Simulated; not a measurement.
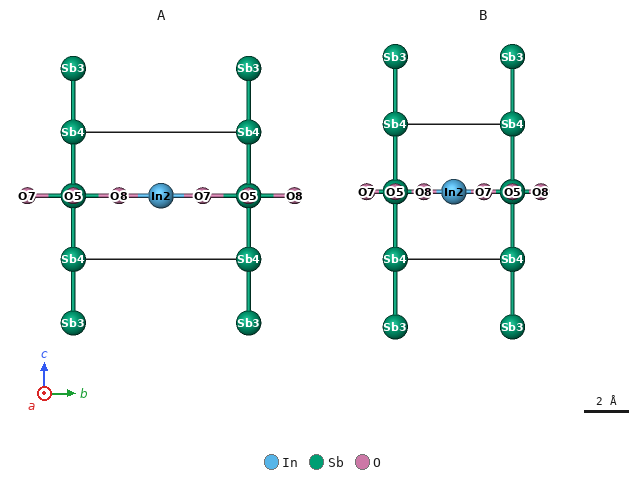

Two geometries of crystalline InSbO₂ (a generated structure, set up in P4/mmm) (coarse preliminary run), drawn at one scale. One is the start of a relaxation, the other its converged end. A ball-and-stick model of the cell of the calculation, seen along the a axis.

All numbers below come from DFT PBE, scalar-relativistic, plane waves, PAW. Settings: plane-wave cutoff 420 eV; k-point mesh 4 × 4 × 4; occupations gaussian; smearing width 0.1 eV; no spin polarisation; cell and atoms relaxed; force threshold 0.04 eV/Å; at most 70 steps.

### Which of the two is the end point?

Structure A is the relaxed one. Over 15 accepted moves (18 points after the start) the energy falls by 13508 meV per atom. Largest force component: 33 eV/Å at the start, 0.014 eV/Å at the end. Pressure: 238.40 GPa at the start and 0.21 GPa at the end. The SCF was repeated 3 times at an unchanged geometry on a basis and grid sized afresh for the cell, which shifted the energy by 727 meV per atom at most. The largest moves relative to the cell, 0.14 Å, are those of O atoms. Sb and In stay in place. The drawn cell changes as follows: a = b 5.391 → 8.068 Å (+49.7 %), c 6.217 → 5.852 Å (−5.9 %); the volume changes by +110.8 %. Among the contacts that change: In–Sb 2.695 → 4.034 Å, O–Sb 1.314 → 2.111 Å, In–O 1.381 → 1.923 Å, Sb–Sb 3.109 → 2.926 Å. The space group stays P4/mmm (No. 123). Cost: 93 s on 1 thread of AMD EPYC 9R45 96-Core Processor (Zen 5) (shared host), peak memory 0.75 GiB.
